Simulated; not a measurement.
# Layer-resolved density of states of Si/Al(111)

The density of states of Si/Al(111), projected onto the atoms of each layer (PBE, 6 × 6 k-points in the plane). Symbols along the top name the layers, the dashed line is the Fermi level. The brightest or darkest 1 % of values share one colour.

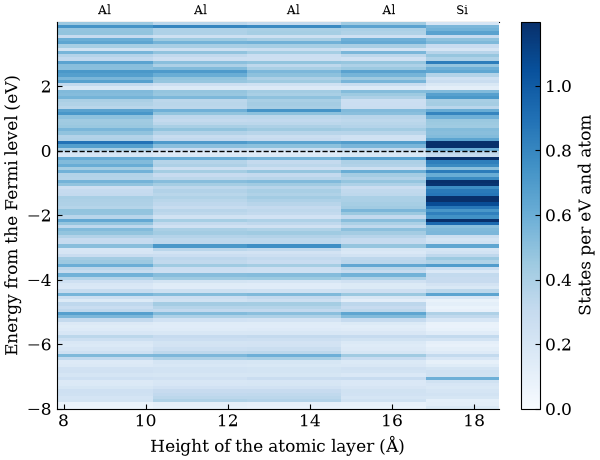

Within 1 eV of the Fermi level the Si layer at 17.7 Å (one atom a cell, where full layers have four) has the most states, 0.74 per eV and atom, and the Al layers at 11.3 and 13.6 Å the fewest, 0.36. There is one Si atom to 28.4 Å² of surface. Si sits on the upper face alone, in fcc hollows; whether it would rather sit elsewhere isn't told here. The lower face is bare.

Values given without a source come from calculations.

The run (relaxation of atoms and DOS, PBE, Al16Si, 17 atoms, k-mesh 6×6×1, cutoff 420 eV) took 43 s on 2 threads of Arm Neoverse V1, shared host.
